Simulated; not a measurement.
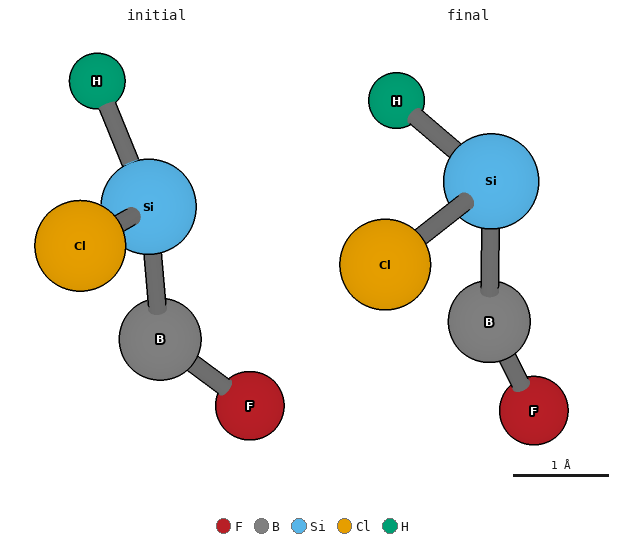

The structure of BSiHClF before (left) and after (right) a relaxation, at one scale.

The picture is a ball-and-stick view, seen from a free direction.

The calculation used an electronic-structure code, RKS PBE0-D4/def2-TZVP. Set-up: force threshold 0.005 eV/Å; at most 200 steps.

What changed between the two?

The Si atom moves most after the best rigid fit: 0.47 Å. By element the largest moves are Si 0.47 Å, H 0.34 Å, F 0.30 Å, B 0.29 Å, Cl 0.23 Å. Near-neighbour distances that change, for instance: B–Si 1.854 → 1.961 Å, Cl–Si 2.041 → 2.108 Å, B–F 1.307 → 1.263 Å, H–Si 1.461 → 1.505 Å. Among the angles between lasting bonds that change: B–Si–H 124.6° → 95.5°, F–B–Si 137.5° → 157.2°, B–Si–Cl 118.1° → 99.7°. Over 10 accepted moves (11 points after the start) the energy falls by 44.4 kJ/mol. Largest force component: 1.7 eV/Å at the start, 0.0031 eV/Å at the end. The line search rejected the trial step at point 4 of the run, counted from 0. The run took 53 s on 2 threads of Arm Neoverse N1, with other jobs on the host.
